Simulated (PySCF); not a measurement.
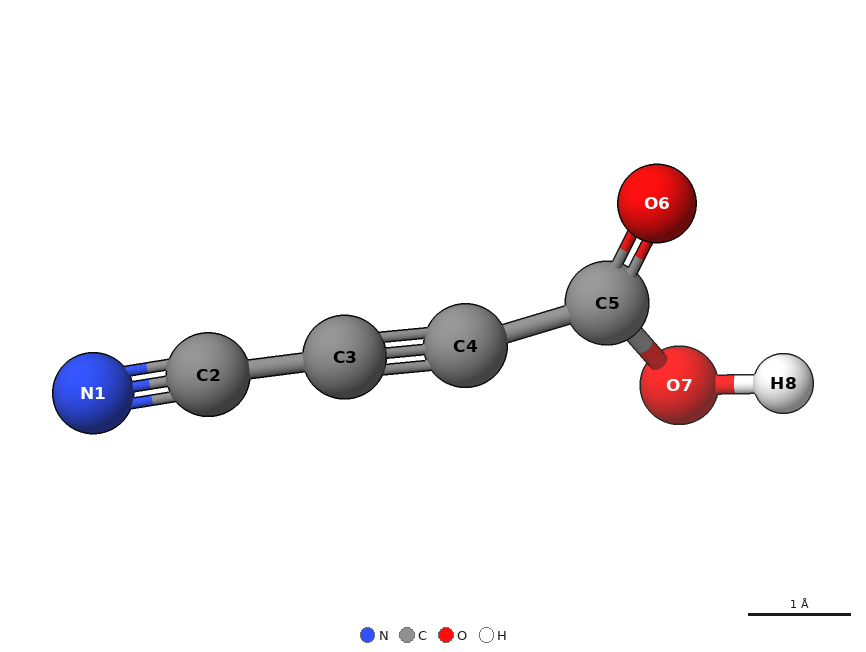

Orthographic view with a scale bar. Geometry: a frame of a GFN2-xTB molecular-dynamics simulation, not a minimum.

Give an XYZ file in the frame of the picture: x to the right, y up, z towards the viewer, origin at the mean of the atomic positions.

```xyz
8
C4HNO2
N   -3.79  -0.49   0.31
C   -2.66  -0.31   0.41
C   -1.33  -0.14   0.40
C   -0.14  -0.02   0.15
C    1.25   0.39  -0.09
O    1.74   1.37   0.40
O    1.96  -0.41  -0.89
H    2.98  -0.39  -0.69
```

The PBE0/pcSseg-1 NMR shielding run behind this (8 atoms in its input) took 18 s of wall time on one thread (processor not recorded).
